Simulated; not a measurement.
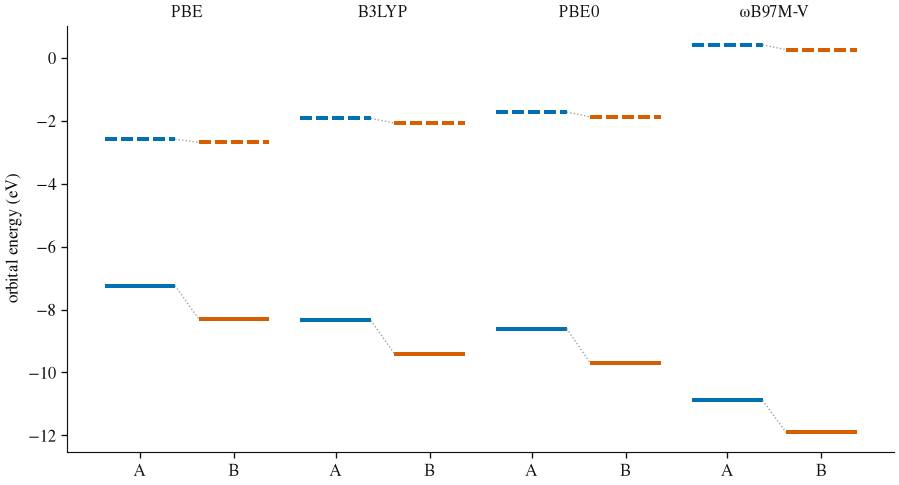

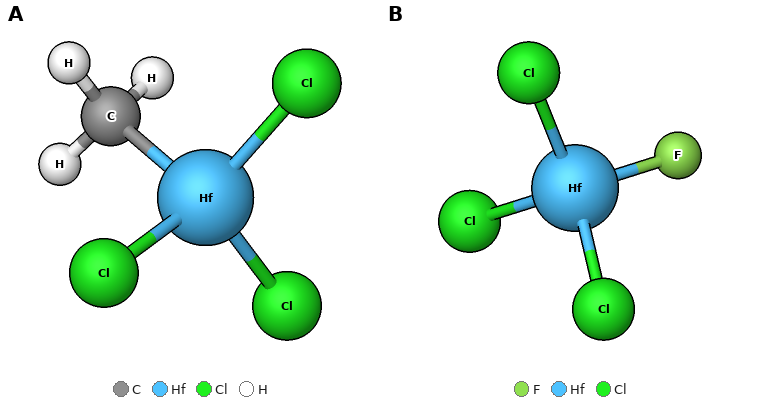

One change: A, CH₃Cl₃Hf (SMILES [CH3][Hf]([Cl])([Cl])[Cl]), becomes B, HfCl₃F (SMILES [F][Hf]([Cl])([Cl])[Cl]). CH₃ on Hf is replaced by F. HOMO (solid) and LUMO (dashed) computed in def2-TZVPP at PBE0-D4/def2-TZVP geometries, both minima by their frequencies, gas phase. Empty levels above zero depend strongly on the basis.

### What does the change do to HOMO and LUMO?

PBE: the HOMO falls by 1.06 eV, the LUMO falls by 0.11 eV, and the separation goes from 4.66 to 5.61 eV. B3LYP: the HOMO falls by 1.06 eV, the LUMO falls by 0.15 eV, and the separation goes from 6.42 to 7.33 eV. PBE0: the HOMO falls by 1.10 eV, the LUMO falls by 0.15 eV, and the separation goes from 6.88 to 7.83 eV. ωB97M-V: the HOMO falls by 1.01 eV, the LUMO falls by 0.15 eV, and the separation goes from 11.30 to 12.16 eV.

### Do the functionals agree on the effect?

They agree on the direction for both levels; the HOMO shift lies between −1.10 and −1.01 eV and the LUMO shift between −0.15 and −0.11 eV, while the separations themselves differ by up to 6.6 eV between functionals.

Note: core potentials past krypton; spin-orbit coupling is left out, and with Hf it can shift these values.
